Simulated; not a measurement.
# States layer by layer in 1T-ZrSSe bilayer

The density of states of 1T-ZrSSe bilayer, projected onto the atoms of each layer (PBE-D3(BJ), 12 × 12 k-points in the plane). Symbols along the top name the layers, the dashed line is the valence edge. The brightest or darkest 1 % of values share one colour.

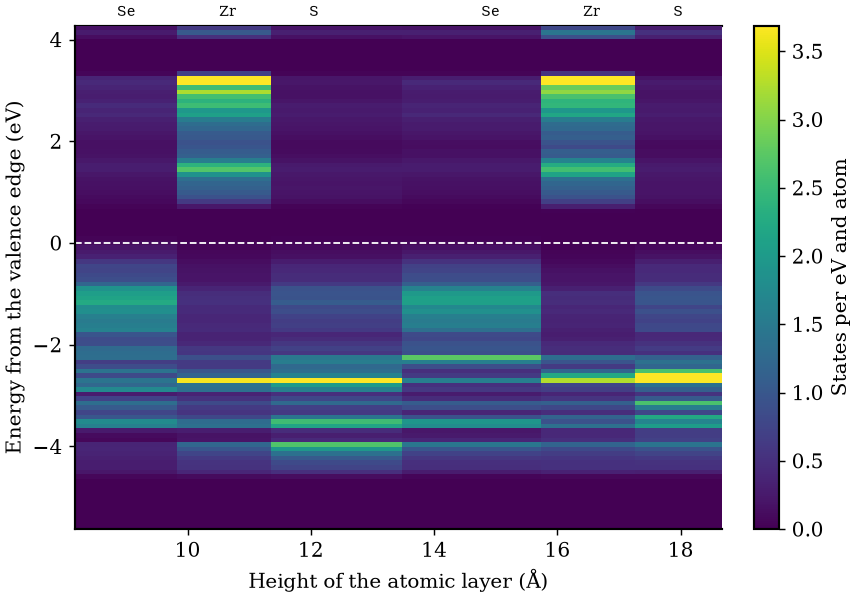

On this mesh of k-points the gap is 0.53 eV, and no layer has states in it. In the top 1 eV of the valence band the Se layer at 9.0 Å has the most states per atom (0.81 per eV), in the lowest 1 eV of the conduction band the Zr layers at 10.6 and 16.6 Å (1.03). Only some of the empty bands were computed, so the map stops below the last of them and may lack states near its top. The sheet is a model: the run doesn't tell whether it can be made.

Measured cost: 53 s on 2 threads of Intel Xeon at 2.50GHz (Skylake/Cascade Lake), shared host (SCF, bands and DOS, PBE-D3(BJ), ZrSeS, 6 atoms, k-mesh 12×12×1, cutoff 420 eV).
